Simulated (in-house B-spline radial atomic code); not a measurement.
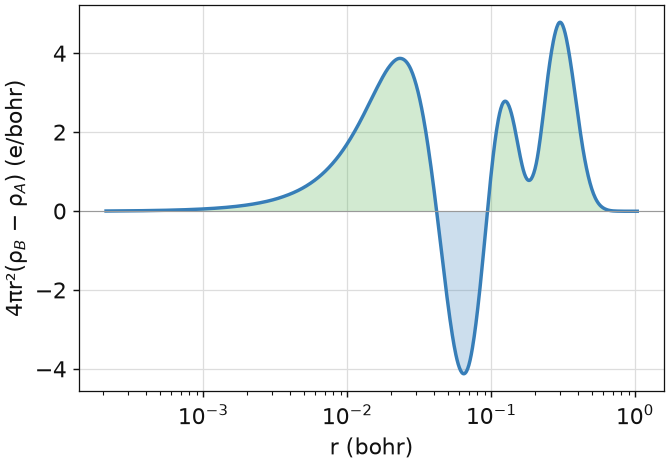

Two charge states of americium were computed: Am⁶¹⁺ in [Ne] 3s2 3p5 3d10 4s2 4p5 (3p1/2: 1, 3p3/2: 4, 4p1/2: 2, 4p3/2: 3); Am⁶⁰⁺ in [Ar] 3d9 4s2 4p6 (3d3/2: 3, 3d5/2: 6). All numbers are computed, not measured: Dirac-Hartree-Fock, average of configuration, Fermi nucleus, basis-set limit (an in-house B-spline radial code).

The plot shows the radial density of run B less that of run A; on the logarithmic r axis, areas aren't charges.

### Assign A and B and describe the change of the density.

A is Am⁶¹⁺ in [Ne] 3s2 3p5 3d10 4s2 4p5 (3p1/2: 1, 3p3/2: 4, 4p1/2: 2, 4p3/2: 3); B is Am⁶⁰⁺ in [Ar] 3d9 4s2 4p6 (3d3/2: 3, 3d5/2: 6). B holds 1.1 electrons more than A where the difference is positive (most at r = 0.30 bohr) and 0.13 electrons fewer where it is negative (most at r = 0.064 bohr), a net change of +1. The energy of B less that of A is −5730 eV.

Of two timed runs behind this, the shorter took 0.29 s of wall time and the longer 0.36 s, on one thread (processor not recorded).
